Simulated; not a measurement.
```sh
dft run in.yaml --threads 2 --pin off --events-out ev --progress --plain --max-ram 4352MiB
```

```yaml
crystal:
  periodic: [false, false, false]
  atoms:
    - {symbol: B, position_ang: [-0.882063, 1.816220, -0.914490]}
    - {symbol: Si, position_ang: [0.417130, 0.368251, -0.983058]}
    - {symbol: C, position_ang: [0.596315, -0.610697, 0.413819]}
    - {symbol: C, position_ang: [0.695382, -1.323225, 1.495104]}
    - {symbol: H, position_ang: [-1.076692, 2.549394, -1.836357]}
    - {symbol: H, position_ang: [-1.495689, 1.956393, 0.099367]}
    - {symbol: H, position_ang: [1.293082, -0.005391, -2.116748]}
    - {symbol: H, position_ang: [0.084636, -2.210926, 1.656486]}
    - {symbol: H, position_ang: [1.393892, -1.066356, 2.290824]}
basis:
  gaussian: {orbitals: def2-TZVPP}
hamiltonian: {xc: pbe, dispersion: d4}
```

Work out the structure from the coordinates.

Formula C2H5BSi. The point group is Cs. Coordination: 1 B trigonal planar; 1 Si trigonal planar; 1 C linear; 1 C trigonal planar.

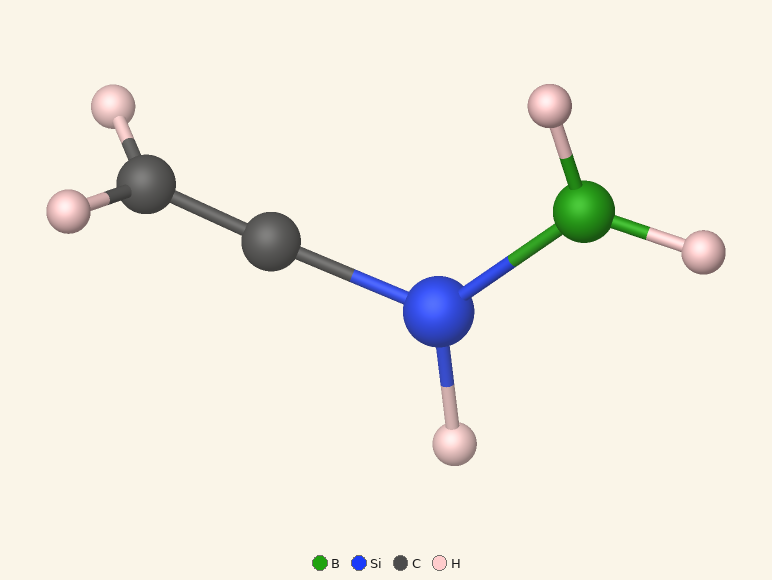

The PBE-D4/def2-TZVPP run behind this (9 atoms in its input) took 2.3 s on 2 threads of Arm Neoverse V1. The host was shared, and the program was a development build.
